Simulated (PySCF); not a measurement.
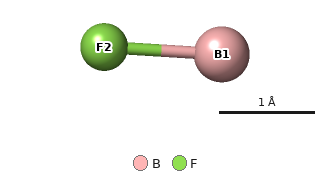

*The input geometry (ball-and-stick view, seen at a tilt; atoms are numbered from 1 in the order of the input).*

Bond lengths as drawn: B–F 1.24 Å.

# Run report: BF, polarizability calculation

The run: polarizability calculation of BF (13768-60-0). Method and program: HF/STO-3G, RHF (PySCF 2.14.0).

The geometry comes from this level: GFN2-xTB.

Input (input.py):
```python
import numpy
from pyscf import gto
from pyscf.prop.polarizability import rhf

mol = gto.Mole()
mol.atom = 'B 0.000000 0.000000 0.000000; F 0.000000 0.000000 1.244390'
mol.verbose = 4
mol.spin = 0
mol.max_memory = 1860
mol.basis = 'sto-3g'
mol.build()

hf = mol.RHF()
hf.conv_tol = 1e-10
hf.kernel()
if not hf.converged:
    hf = hf.newton().run(hf.mo_coeff, hf.mo_occ)

e_final = hf.e_tot
print('E = %.10f Eh' % e_final)
pol = rhf.Polarizability(hf)
alpha = pol.polarizability()
print('isotropic polarizability %.4f bohr^3' % (numpy.trace(alpha) / 3))
alpha_w = pol.polarizability_with_freq(freq=0.0774)
beta = pol.hyper_polarizability()
```

Machine: 1 thread of Arm Neoverse V1, 24 GiB of memory available, shared host.

Command:
```bash
OMP_NUM_THREADS=1 python input.py
```

The program's output:
```
PySCF version 2.14.0

[INPUT] num. atoms = 2
[INPUT] num. electrons = 14
[INPUT] charge = 0
[INPUT] spin (= nelec alpha-beta = 2S) = 0
[INPUT] symmetry False subgroup None
[INPUT] Mole.unit = angstrom
[INPUT] Symbol           X                Y                Z      unit          X                Y                Z       unit  Magmom
[INPUT]  1 B      0.000000000000   0.000000000000   0.000000000000 AA    0.000000000000   0.000000000000   0.000000000000 Bohr   0.0
[INPUT]  2 F      0.000000000000   0.000000000000   1.244390000000 AA    0.000000000000   0.000000000000   2.351556292148 Bohr   0.0

nuclear repulsion = 19.1362631421017
number of shells = 6
number of NR pGTOs = 30
number of NR cGTOs = 10
basis = sto-3g
ecp = {}

******** <class 'pyscf.scf.hf.RHF'> ********
method = RHF
initial guess = minao
damping factor = 0
level_shift factor = 0
DIIS = <class 'pyscf.scf.diis.CDIIS'>
diis_start_cycle = 1
diis_space = 8
diis_damp = 0
SCF conv_tol = 1e-10
SCF conv_tol_grad = None
SCF max_cycles = 50
direct_scf = True
direct_scf_tol = 1e-13
Set gradient conv threshold to 1e-05
Initial guess from minao.
init E= -122.385947726256
  HOMO = -0.21826038858119  LUMO = 0.219282681727286  gap/eV = 11.90615
cycle= 1 E= -122.31865508033  delta_E= 0.0673  |g|= 0.308  |ddm|= 1.51
  HOMO = -0.310627139403477  LUMO = 0.314526785569193  gap/eV = 17.01130
cycle= 2 E= -122.351664473267  delta_E= -0.033  |g|= 0.127  |ddm|= 0.599
  HOMO = -0.279160964440374  LUMO = 0.332022827491456  gap/eV = 16.63116
cycle= 3 E= -122.356528910455  delta_E= -0.00486  |g|= 0.0128  |ddm|= 0.133
  HOMO = -0.278343914044084  LUMO = 0.333377686217679  gap/eV = 16.64579
cycle= 4 E= -122.356628317437  delta_E= -9.94e-05  |g|= 0.00204  |ddm|= 0.0376
  HOMO = -0.278236453440949  LUMO = 0.333038449196408  gap/eV = 16.63364
cycle= 5 E= -122.356631210827  delta_E= -2.89e-06  |g|= 0.000436  |ddm|= 0.00581
  HOMO = -0.278303756140518  LUMO = 0.33311855566675  gap/eV = 16.63765
cycle= 6 E= -122.356631289887  delta_E= -7.91e-08  |g|= 5.71e-05  |ddm|= 0.000747
  HOMO = -0.278298414083812  LUMO = 0.333114598905238  gap/eV = 16.63740
cycle= 7 E= -122.356631291899  delta_E= -2.01e-09  |g|= 2.38e-06  |ddm|= 0.000149
  HOMO = -0.278298392568487  LUMO = 0.333115212071294  gap/eV = 16.63741
cycle= 8 E= -122.356631291901  delta_E= -1.76e-12  |g|= 5.33e-08  |ddm|= 4.57e-06
  HOMO = -0.278298391499123  LUMO = 0.33311523257996  gap/eV = 16.63741
Extra cycle  E= -122.356631291901  delta_E= 2.84e-14  |g|= 2.64e-08  |ddm|= 8.48e-08
converged SCF energy = -122.356631291901
E = -122.3566312919 Eh
Isotropic polarizability 6.75642188046
Polarizability anisotropy 1.71864427665
isotropic polarizability 6.7564 bohr^3
```

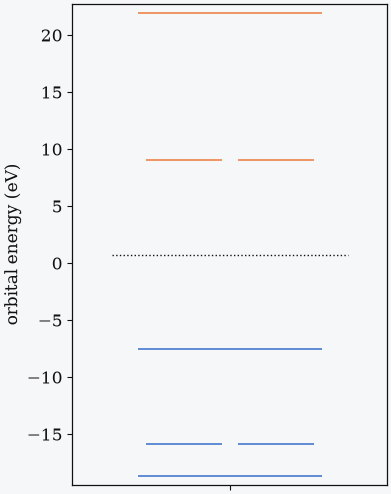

*Orbital energies near the frontier; the dotted line parts filled from empty levels, and levels within 0.02 eV of each other stand side by side.*

Highest filled −7.57 eV, lowest empty 9.06 eV, 16.63 eV apart.

Results in brief:

| quantity | value |
| --- | --- |
| outcome | converged |
| total energy | −122.356631 hartree |
| basis functions | 10 |
| HOMO | −7.57 eV |
| LUMO | 9.06 eV |
| dipole moment | 1.17 D |
| wall time | 0.85 s |
| peak memory | 0.12 GiB |
